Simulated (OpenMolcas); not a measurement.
# Excited-state calculation of SiAsNH6 (part 1 of 3)

- system: SiAsNH6
- method: CASSCF/ANO-RCC-VDZP, DKH2 (OpenMolcas 26.06)

The geometry comes from this level: PBE0-D4/def2-TZVP.

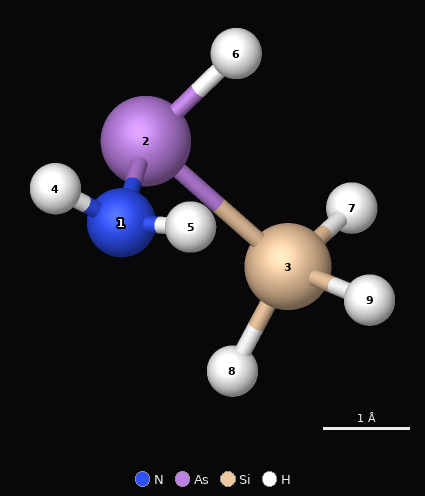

Fig. 1: The structure (ball-and-stick view, seen at a tilt; atoms are numbered from 1 in the order of the input). Bond lengths as drawn: As–H 1.54 Å, As–N 1.86 Å, As–Si 2.37 Å, H–N 1.01 Å and H–Si 1.48 to 1.49 Å.

Results in brief:

- outcome: converged
- total energy: −2606.471218 hartree
- CASSCF energy: −2606.471218 hartree
- basis functions: 89
- lowest singlet excitation: 6.19 eV
- hardware: 1 thread of Intel Xeon @ 2.50GHz (Skylake/Cascade Lake), 160 GiB of memory available, shared host
- wall time: 14 s
- peak memory: 0.24 GiB

Input file:
```
&GATEWAY
Coord
9
angstrom
N       -1.101100       0.719000      -1.145600
As       0.735100       0.438100      -0.988900
Si       0.557300      -1.064700       0.828600
H       -1.303700       1.291400      -1.954300
H       -1.525300       1.144300      -0.332300
H        1.144100       1.592600      -0.059800
H        1.889500      -1.194000       1.477900
H        0.123900      -2.393300       0.326700
H       -0.431200      -0.579700       1.830600
Basis=ANO-RCC-VDZP
Group=NoSym
RICD
&SEWARD
&RASSCF
FileOrb=$CurrDir/step2.RasOrb
Spin=1
Nactel=2 0 0
Inactive=29
Ras2=2
CIRoot=3 3 1
OrbListing=Few
OrbAppear=Compact
&RASSI
NrOfJobIphs=1 all
```

Run as:
```bash
export MOLCAS_MEM=1860
pymolcas step7.inp > step7.log
```

What the program printed:
```
--- Start Module: gateway ---

                                              &GATEWAY

                       available to each process: 1.9 GB of memory, 1 thread

++    Symmetry information:
      ---------------------

                    Character Table for C1

                             E
                    a        1  x, y, xy, Rz, z, xz, Ry, yz, Rx, I
--

++    Basis set information:
      ----------------------

      Basis set label: N.ANO-RCC...3S2P1D.

      Electronic valence basis set:
      ------------------
      Associated Effective Charge   7.000000 au
      Associated Actual Charge      7.000000 au
      Nuclear Model: Point charge

      Shell  nPrim  nBasis  Cartesian Spherical Contaminant
         s      14       3        X
         p       9       2        X
         d       4       1                 X

      Basis set label: AS.ANO-RCC...5S4P2D.

      Electronic valence basis set:
      ------------------
      Associated Effective Charge  33.000000 au
      Associated Actual Charge     33.000000 au
      Nuclear Model: Point charge

      Shell  nPrim  nBasis  Cartesian Spherical Contaminant
         s      20       5        X
         p      17       4        X
         d      11       2                 X

      Basis set label: SI.ANO-RCC...4S3P1D.

      Electronic valence basis set:
      ------------------
      Associated Effective Charge  14.000000 au
      Associated Actual Charge     14.000000 au
      Nuclear Model: Point charge

      Shell  nPrim  nBasis  Cartesian Spherical Contaminant
         s      17       4        X
         p      12       3        X
         d       5       1                 X

      Basis set label: H.ANO-RCC...2S1P.

      Electronic valence basis set:
      ------------------
      Associated Effective Charge   1.000000 au
      Associated Actual Charge      1.000000 au
      Nuclear Model: Point charge

      Shell  nPrim  nBasis  Cartesian Spherical Contaminant
         s       8       2        X
         p       4       1        X
--

++    Molecular structure info:
      -------------------------

                    ************************************************
                    **** Cartesian Coordinates / bohr, angstrom ****
                    ************************************************

     Center  Label                x              y              z                     x              y              z
        1      N1              -2.080777       1.358713      -2.164870             -1.101100       0.719000      -1.145600
        2      AS2              1.389138       0.827889      -1.868750              0.735100       0.438100      -0.988900
        3      SI3              1.053144      -2.011991       1.565827              0.557300      -1.064700       0.828600
        4      H4              -2.463636       2.440392      -3.693092             -1.303700       1.291400      -1.954300
        5      H5              -2.882399       2.162414      -0.627956             -1.525300       1.144300      -0.332300
        6      H6               2.162036       3.009578      -0.113006              1.144100       1.592600      -0.059800
        7      H7               3.570638      -2.256333       2.792826              1.889500      -1.194000       1.477900
        8      H8               0.234137      -4.522682       0.617374              0.123900      -2.393300       0.326700
        9      H9              -0.814850      -1.095474       3.459333             -0.431200      -0.579700       1.830600

                    ***************************************
                    *    InterNuclear Distances / bohr    *
                    ***************************************

               1 N1            2 AS2           3 SI3           4 H4            5 H5            6 H6
    1 N1       0.000000
    2 AS2      3.522751        0.000000
    3 SI3      5.924628        4.469243        0.000000
    4 H4       1.911039        4.557659        7.736129        0.000000
    5 H5       1.910664        4.643980        6.142218        3.106073        0.000000
    6 H6       4.993693        2.905129        5.409647        5.876889        5.140932        0.000000
    7 H7       8.341811        6.000138        2.811228       10.026905        8.536320        6.177203
    8 H8       6.905832        6.011942        2.806047        8.622209        7.480250        7.809301
    9 H9       6.265562        6.078269        2.813320        8.147271        5.620900        6.202814

               7 H7            8 H8            9 H9
    7 H7       0.000000
    8 H8       4.582703        0.000000
    9 H9       4.585229        4.574151        0.000000

                    *******************************************
                    *    InterNuclear Distances / angstrom    *
                    *******************************************

               1 N1            2 AS2           3 SI3           4 H4            5 H5            6 H6
    1 N1       0.000000
    2 AS2      1.864159        0.000000
    3 SI3      3.135178        2.365022        0.000000
    4 H4       1.011279        2.411809        4.093783        0.000000
    5 H5       1.011080        2.457489        3.250322        1.643663        0.000000
    6 H6       2.642548        1.537328        2.862662        3.109916        2.720464        0.000000
    7 H7       4.414296        3.175137        1.487638        5.306009        4.517226        3.268835
    8 H8       3.654409        3.181383        1.484896        4.562677        3.958378        4.132504
    9 H9       3.315593        3.216481        1.488745        4.311350        2.974452        3.282388

               7 H7            8 H8            9 H9
    7 H7       0.000000
    8 H8       2.425062        0.000000
    9 H9       2.426399        2.420536        0.000000

                    **************************************
                    *    Valence Bond Angles / degree    *
                    **************************************
                          Atom centers                 Phi
                      4 H4       1 N1       5 H5       108.73
                      7 H7       3 SI3      8 H8       109.34
                      7 H7       3 SI3      9 H9       109.22
                      8 H8       3 SI3      9 H9       108.98
--

            Nuclear Potential Energy            263.49275705 au

--- Stop Module: gateway /rc=_RC_ALL_IS_WELL_ ---
--- Module gateway spent 4 seconds ---

--- Start Module: seward ---

                                              &SEWARD

                       available to each process: 1.9 GB of memory, 1 thread

               SEWARD will generate:
                  Multipole Moment integrals up to order  2
                  Kinetic Energy integrals
                  Nuclear Attraction integrals (point charge)
                  One-Electron Hamiltonian integrals
                  Velocity integrals
                  Relativistic Douglas-Kroll-Hess integrals:
                    - Parametrization         : EXP
                    - DKH order of Hamiltonian: 2
                    - DKH order of Properties : 0
                         - multipole moment operators
                         - electric potential operators
                         - contact operators
                  Orbital angular momentum around (  0.8476   0.1993  -1.0091 )
                  Velocity quadrupole around (  0.8476   0.1993  -1.0091 )
                  Atomic mean-field integrals
                  RI decomposed two-electron repulsion integrals stored Cholesky style
                   - acCD auxiliary basis
                   - CD Threshold:   1.00E-04

                   Integrals are discarded if absolute value <: 1.00E-14
                   Integral cutoff threshold is set to       <: 1.00E-16

            Nuclear Potential Energy            263.49275705 au

      Basis set specifications :
      Symmetry species         a
      Basis functions           89

--- Stop Module: seward /rc=_RC_ALL_IS_WELL_ ---
--- Module seward spent 4 seconds ---

--- Start Module: rasscf ---

                                              &RASSCF

                       available to each process: 1.9 GB of memory, 1 thread

      Header of the ONEINT file:
      --------------------------

      OrdInt status: non-squared

      Cartesian coordinates in angstrom:
      -----------------------------------------------------
      No.  Label        X            Y            Z
      -----------------------------------------------------
       1   N1        -1.10110000   0.71900000  -1.14560000
       2   AS2        0.73510000   0.43810000  -0.98890000
       3   SI3        0.55730000  -1.06470000   0.82860000
       4   H4        -1.30370000   1.29140000  -1.95430000
       5   H5        -1.52530000   1.14430000  -0.33230000
       6   H6         1.14410000   1.59260000  -0.05980000
       7   H7         1.88950000  -1.19400000   1.47790000
       8   H8         0.12390000  -2.39330000   0.32670000
       9   H9        -0.43120000  -0.57970000   1.83060000
      -----------------------------------------------------
      Nuclear repulsion energy =  263.49275705

++    Wave function specifications:
      -----------------------------

      Number of closed shell electrons          58
      Number of electrons in active shells       2
      Max number of holes in RAS1 space          0
      Max nr of electrons in RAS3 space          0
      Number of inactive orbitals               29
      Number of active orbitals                  2
      Number of secondary orbitals              58
      Spin quantum number                      0.0
      State symmetry                             1
--

++    Orbital specifications:
      -----------------------

      Symmetry species                           1
                                                 a
      Frozen orbitals                            0
      Inactive orbitals                         29
      Active orbitals                            2
      RAS1 orbitals                              0
      RAS2 orbitals                              2
      RAS3 orbitals                              0
      Secondary orbitals                        58
      Deleted orbitals                           0
      Number of basis functions                 89
--

++    CI expansion specifications:
      ----------------------------

      Number of CSFs                             3
      Number of spin combinations                3
      Number of determinants                     4
      Number of root(s) required                 3
      Root chosen for geometry opt.              3
      CI roots used                              1     2     3
      weights                                0.333 0.333 0.333
      highest root included in the CI            3
      max. size of the explicit Hamiltonian      3
--

++    Optimization specifications:
      ----------------------------

      RASSCF algorithm: LK RI/DF
      Maximum number of macro iterations       200
      Maximum number of SX iterations          100
      Threshold for RASSCF energy            1.000E-08
      Threshold for max MO rotation          1.000E-01
      Threshold for max BLB element          1.000E-04
      Level shift parameter                  5.000E-01
      Make Quasi-Newton update
--

      The MO-coefficients are taken from the file:
      step2.RasOrb
      Title: RASSCF average (pseudo-natural) orbitals

      Total molecular charge    0.00

      ************************************************************************************************************************
      *                                            Wave function control section                                             *
      ************************************************************************************************************************

                                         RASSCF iterations: Energy and convergence statistics
                                         ----------------------------------------------------

          iter iter root      energy       change     param      element    value   shift minimum  type update hh:mm:ss
 Nr of preliminary CI iterations:   1
      Total energies have been shifted. Add                -2000.00 au
        1   1    3    0  -606.23802296    0.00E+00  -1.01E-05   28  30 1  6.80E-06   0.31   0.00    SX    NO    0:00:00
        2   1    3    0  -606.23802296   -4.92E-10  -8.52E-06   28  30 1  5.76E-06   0.31   0.00    SX    NO    0:00:00
        3   1    3    0  -606.23802296   -1.91E-10  -7.21E-06   28  30 1  4.88E-06   0.31   0.00    SX    NO    0:00:00
        4   1    3    0  -606.23802296   -1.36E-10  -6.17E-06   28  30 1  4.17E-06   0.31   0.00    SX    NO    0:00:00
      Convergence after  4 iterations
        5   1    3    0  -606.23802296   -8.91E-11  -6.17E-06   28  30 1  3.58E-06   0.31   0.00    SX    NO    0:00:00

      ************************************************************************************************************************
                                                      Wave function printout:
                       occupation of active orbitals, and spin coupling of open shells (u,d: Spin up or down)
      ************************************************************************************************************************

      Note: transformation to natural orbitals
      has been made, which may change the order of the CSFs.

      printout of CI-coefficients larger than  0.05 for root  1
      energy=   -2606.471218
      conf/sym  11     Coeff  Weight
             1  20   0.52235 0.27285
             2  ud  -0.73116 0.53460
             3  02   0.43881 0.19255

      printout of CI-coefficients larger than  0.05 for root  2
      energy=   -2606.243754
      conf/sym  11     Coeff  Weight
             1  20  -0.70245 0.49344
             2  ud  -0.07721 0.00596
             3  02   0.70753 0.50060

      printout of CI-coefficients larger than  0.05 for root  3
      energy=   -2605.999097
      conf/sym  11     Coeff  Weight
             1  20   0.48344 0.23371
             2  ud   0.67782 0.45944
             3  02   0.55394 0.30685

      Natural orbitals and occupation numbers for root  1
      sym 1:   1.997094   0.002906

      Natural orbitals and occupation numbers for root  2
      sym 1:   0.992816   1.007184

      Natural orbitals and occupation numbers for root  3
      sym 1:   0.002904   1.997096

      ************************************************************************************************************************
      *                                                    Final results                                                     *
      ************************************************************************************************************************

++    Final optimization conditions:
      ------------------------------

      Average CI energy                           -2606.23802296
      RASSCF energy for state  3                  -2605.99909683
      Super-CI energy                                -0.00000000
      RASSCF energy change                           -0.00000000
      Max change in MO coefficients               5.895E-06
      Max non-diagonal density matrix element    -6.172E-06
      Maximum BLB matrix element                  3.579E-06
      (orbital pair  28,  30 in symmetry   1)
      Norm of electronic gradient            9.730E-02
--

      Final state energy(ies):
      ------------------------

::    RASSCF root number  1 Total energy:  -2606.47121821
::    RASSCF root number  2 Total energy:  -2606.24375385
::    RASSCF root number  3 Total energy:  -2605.99909683

++    Molecular orbitals:
      -------------------
```
